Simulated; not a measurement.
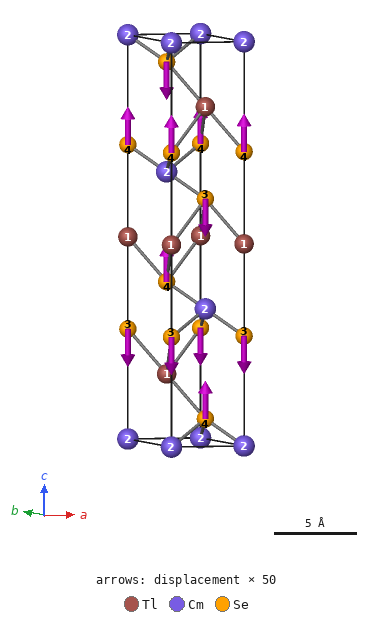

This is a relaxation of crystalline CmTlSe2 (built on the NaFeO2 type) (coarse preliminary run). The starting structure is drawn; purple arrows show the displacements (the part carried along by the change of the cell is left out), 50 times their true length.

Style: ball-and-stick. Shown: the conventional cell (3 times the calculation's cell), from a free direction. Lengths and directions refer to the drawn axes.

Case: volume 36.330 Å^3/atom.

Theory: DFT PBE, scalar-relativistic, plane waves, PAW.

The input:
```yaml
crystal:
  lattice:
    - [2.2422003545, 1.2945349782, 8.3442813171]
    - [-2.2422003545, 1.2945349782, 8.3442813171]
    - [0.0, -2.5890699564, 8.3442813171]
  atoms:
    - { symbol: Tl, position: [0.5, 0.5, 0.5] }
    - { symbol: Cm, position: [0.0, 0.0, 0.0], spin: 7.42 }
    - { symbol: Se, position: [0.2719065083, 0.2719065083, 0.2719065083] }
    - { symbol: Se, position: [0.7280934917, 0.7280934917, 0.7280934917] }
basis:
  ecutwfc: 420
  ecutrho_ratio: 4
kpoints:
  mp_grid: { grid: [6, 6, 6] }
hamiltonian:
  xc: pbe
scf:
  occupations: { method: gaussian, width: 0.05 }
output:
  forces: true
  stress: true
  eigenvalues: true
  populations: true
magnetization:
  spin_polarized: true
relax:
  f_tol: 0.04
  max_steps: 40
  cell: { stress_tol: 0.4, fix: [volume] }
```

Launched with:
```bash
dft run input.yaml --threads 2 --pin off --max-ram 3072MiB --backend cpu --events-out ev --progress --plain --runs-dir out
```

Q: Atoms of which element are displaced furthest, and by how much?

A: Selenium: up to 0.047 Å, against 0.000 Å for curium.

Q: What happened in the run?

A: Over 2 accepted moves (3 points after the start) the energy falls by 11.1 meV per cell of the calculation. Largest force component: 0.22 eV/Å at the start, 0.0023 eV/Å at the end. Pressure: −3.63 GPa at the start and −4.10 GPa at the end. At 1 point the geometry stayed and the basis and grid were re-selected for the new cell (energy shift of less than 0.05 meV per cell of the calculation at most each time). The largest moves relative to the cell, 0.047 Å, are those of Se3 and Se4. Se4 goes along +c. Cm and Tl stay in place. The drawn cell changes at constant volume: a = b 4.484 → 4.493 Å (+0.2 %), c 25.033 → 24.938 Å (−0.4 %). Some distances before and after: Tl1–Se3 3.694 → 3.657 Å, Cm2–Se3 3.011 → 3.037 Å. The space group stays R-3m (No. 166). The run may lie on a higher electronic state than the lowest, so the end point isn't shown to be the ground-state structure.

Time and hardware: the PBE fixed-volume relaxation behind this (4 atoms in its input) took 98 s (wall time) on 2 threads of Arm Neoverse N1, with a peak memory of 0.64 GiB. The host was shared with other jobs. The program was a development build.
